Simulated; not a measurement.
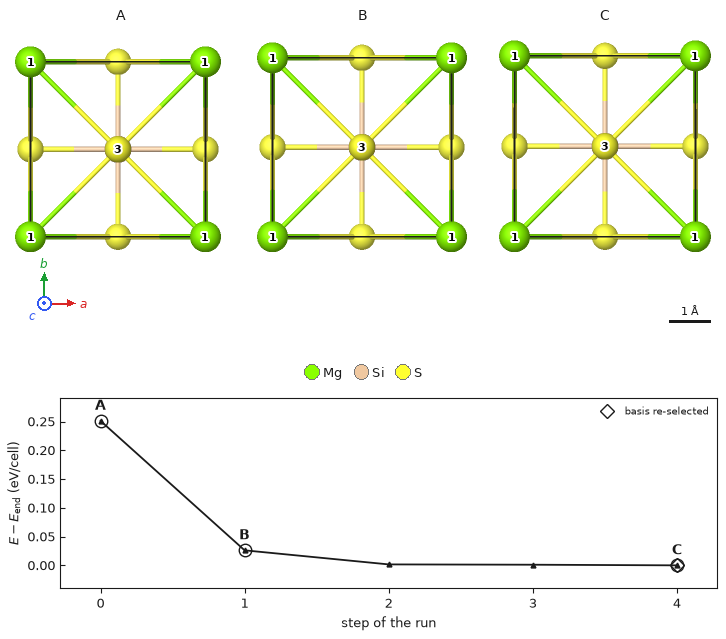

Frames of a relaxation of crystalline MgSiS3 (built on the cubic perovskite type), marked on the history of the run. A ball-and-stick model of the cell of the calculation, seen along the c axis.

Method: DFT, PBEsol, plane waves, PAW. (plane-wave cutoff 420 eV; k-point mesh 6 × 6 × 6; occupations fermi dirac; smearing width 0.03 eV; no spin polarisation; cell and atoms relaxed; force threshold 0.01 eV/Å; at most 120 steps)

### What happens along the run?

No atom moves by more than 0.005 Å relative to the cell. The drawn cell changes as follows: a = b = c 4.357 → 4.505 Å (+3.4 %); the volume changes by +10.6 %. Some distances before and after: Mg–S 3.081 → 3.186 Å, S–Si 2.178 → 2.253 Å. The space group stays Pm-3m (No. 221). Over 3 accepted moves (4 points after the start) the energy falls by 0.251 eV per cell of the calculation. All forces vanish by symmetry, so only the cell relaxes. Pressure: 10.03 GPa at the start and 0.04 GPa at the end. The SCF was repeated once at an unchanged geometry on a basis and grid sized afresh for the cell, which shifted the energy by 1.1 meV per cell of the calculation at most. Cost: 4 s on 2 threads of Arm Neoverse V2, with other jobs on the host, peak memory 0.36 GiB. From step 0 to 1: volume +7.0 %, energy −0.225 eV per cell of the calculation. From step 1 to 4: volume +3.3 %, energy −26.1 meV per cell of the calculation.

```csv
step,"E − E(0), meV/atom","pressure, GPa","volume, Å³/atom",note
0,0.00,10.03,16.539,
1,-45.00,2.82,17.701,
2,-49.90,0.40,18.201,
3,-50.01,0.02,18.287,
4,-50.23,0.04,18.287,"same geometry, new basis"
```
